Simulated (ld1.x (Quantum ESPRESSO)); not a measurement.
Pseudopotential generation for Sb

System: antimony (Sb, Z = 51), core [Kr], reference valence 4d10 5s2 5p3, valence charge 15.
Method: PAW potential, PBE, scalar-relativistic, made with ld1.x (Quantum ESPRESSO) 7.5.

## Input file
```
 &input
   title='Sb', zed=51., rel=1, dft='PBE', iswitch=3,
   config='[Kr] 4d10 4f-2 5s2 5p3',
   nld=4, rlderiv=2.45, eminld=-4.0, emaxld=5.0, deld=0.02
 /
 &inputp
   pseudotype=3, lpaw=.true., tm=.true., lloc=3,
   nlcc=.true., new_core_ps=.true., rcore=0.80,
   which_augfun='PSQ', rmatch_augfun_nc=.true.,
   file_pseudopw='Sb.UPF', file_wfcaegen='ae.wfc', file_wfcncgen='nc.wfc', file_beta='beta', file_chi='chi', file_wfcusgen='us.wfc'
 /
7
5S  1  0   2.00   0.00  1.20  1.55  0.0
5S  1  0   0.00   3.30  1.20  1.55  0.0
5P  2  1   3.00   0.00  1.90  2.20  0.0
5P  2  1   0.00   0.65  1.90  2.20  0.0
4D  3  2  10.00   0.00  1.25  1.50  0.0
4D  3  2   0.00  -2.05  1.25  1.50  0.0
4F  4  3  -2.00  -0.05  2.25  2.25  0.0
 &test
   configts(1)='4d10 5s2 5p3'
 /
```

Hardware: 1 CPU thread, shared host.

Run as:
```bash
ld1.x < Sb.in > Sb.out
```

## The program's output
```
     Program LD1 v.7.5
     --------------------------- All-electron run ----------------------------

     Sb
     scalar relativistic calculation

     atomic number is 51.00
     dft =PBE   lsd =0 sic =0 latt =0  beta=0.20 tr2=1.0E-14
     Exchange-correlation= PBE
                           (   1   4   3   4   0   0   0)
     mesh =1243 r(mesh) =  98.80758 a.u. xmin = -7.00 dx = 0.01250
     1 Ry =  13.60569312 eV, c = 137.03599908

     n l     nl                  e(Ry)          e(Ha)          e(eV)
     1 0     1S 1( 2.00)     -2227.4355     -1113.7177    -30305.8032
     2 0     2S 1( 2.00)      -338.9497      -169.4749     -4611.6462
     2 1     2P 1( 6.00)      -304.2841      -152.1420     -4139.9956
     3 0     3S 1( 2.00)       -66.4523       -33.2262      -904.1302
     3 1     3P 1( 6.00)       -55.1533       -27.5766      -750.3986
     4 0     4S 1( 2.00)       -10.9391        -5.4696      -148.8341
     4 1     4P 1( 6.00)        -7.4812        -3.7406      -101.7871
     3 2     3D 1(10.00)       -37.9157       -18.9579      -515.8696
     4 2     4D 1(10.00)        -2.4628        -1.2314       -33.5079
     5 0     5S 1( 2.00)        -0.9430        -0.4715       -12.8305
     5 1     5P 1( 3.00)        -0.3548        -0.1774        -4.8278

     final scf error:  9.1E-15 reached in  25 iterations

     Etot =  -12962.908074 Ry,   -6481.454037 Ha, -176369.349231 eV

     Ekin =   13558.029934 Ry,    6779.014967 Ha,  184466.394641 eV
     Encl =  -31351.634012 Ry,  -15675.817006 Ha, -426560.711266 eV
     Eh   =    5170.905808 Ry,    2585.452904 Ha,   70353.757594 eV
     Exc  =    -340.209805 Ry,    -170.104902 Ha,   -4628.790199 eV

     normalization and overlap integrals

     s(1S/1S) =  1.000000  <r> =   0.0284  <r2> =    0.0011  r(max) =   0.0184
     s(2S/2S) =  1.000000  <r> =   0.1226  <r2> =    0.0177  r(max) =   0.1034
     s(2P/2P) =  1.000000  <r> =   0.1071  <r2> =    0.0140  r(max) =   0.0826
     s(3S/3S) =  1.000000  <r> =   0.3305  <r2> =    0.1249  r(max) =   0.2991
     s(3P/3P) =  1.000000  <r> =   0.3288  <r2> =    0.1254  r(max) =   0.2918
     s(4S/4S) =  1.000000  <r> =   0.7908  <r2> =    0.7072  r(max) =   0.7266
     s(4P/4P) =  1.000000  <r> =   0.8523  <r2> =    0.8293  r(max) =   0.7639
     s(3D/3D) =  1.000000  <r> =   0.3054  <r2> =    0.1106  r(max) =   0.2449
     s(4D/4D) =  1.000000  <r> =   1.0302  <r2> =    1.2548  r(max) =   0.8442
     s(5S/5S) =  1.000000  <r> =   2.2266  <r2> =    5.6485  r(max) =   1.9025
     s(5P/5P) =  1.000000  <r> =   2.9196  <r2> =    9.9411  r(max) =   2.3530

     ------------------------ End of All-electron run ------------------------

     --------------------- Generating PAW atomic setup --------------------

      Generating local pot.: lloc=3, matching radius rcloc =   2.2500

      Computing core charge for nlcc:

       r > 0.80 : true rho core
      Core charge pseudized with two Bessel functions
      Integrated core pseudo-charge :  11.44
      Wfc-us  5S rcutus= 1.558  Estimated cut-off energy=    49.06 Ry
      Wfc-us  5S rcutus= 1.558  Estimated cut-off energy=    21.70 Ry
      Wfc-us  5P rcutus= 2.210  Estimated cut-off energy=    15.13 Ry
      Wfc-us  5P rcutus= 2.210  Estimated cut-off energy=    16.78 Ry
      Wfc-us  4D rcutus= 1.482  Estimated cut-off energy=    54.21 Ry
      Wfc-us  4D rcutus= 1.482  Estimated cut-off energy=    57.25 Ry

     Required augmentation: PSQ   radius:    2.200000

     Q pseudized with Bessel functions
     Expected ecutrho=     274.7804 due to l1=  2   l2=  2

 %%%%%%%%%%%%%%%%%%%%%%%%%%%%%%%%%%%%%%%%%%%%%%%%%%%%%%%%%%%%%%%%%%%%%%%%%%%%%%
     Error in routine new_paw_hamiltonian (1):
     negative rho
 %%%%%%%%%%%%%%%%%%%%%%%%%%%%%%%%%%%%%%%%%%%%%%%%%%%%%%%%%%%%%%%%%%%%%%%%%%%%%%

     stopping ...
```

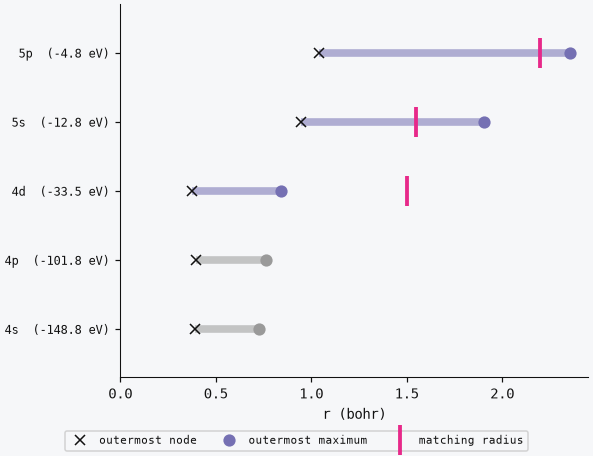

*Outer shells of the all-electron reference atom: each bar runs from the outermost node (or the nucleus) to the outermost maximum of u(r); the tick is the radius chosen for the pseudo-wave. Shells without a tick have no pseudo-wave of their own. Levels, nodes and maxima are from ld1.x, scalar-relativistic.*

- Radii against the shells: 4d: 1.50 bohr, outside the maximum; 5s: 1.55 bohr, between node and maximum; 5p: 2.20 bohr, between node and maximum.

## What the run reported

| quantity | value |
| --- | --- |
| outcome | ended with an error |
| wall time | 0.71 s |

## What went wrong

The generator stopped with the message “new_paw_hamiltonian: negative rho”. In words: the spherical valence density built from the smooth waves and the augmentation charge turned negative at some radius.
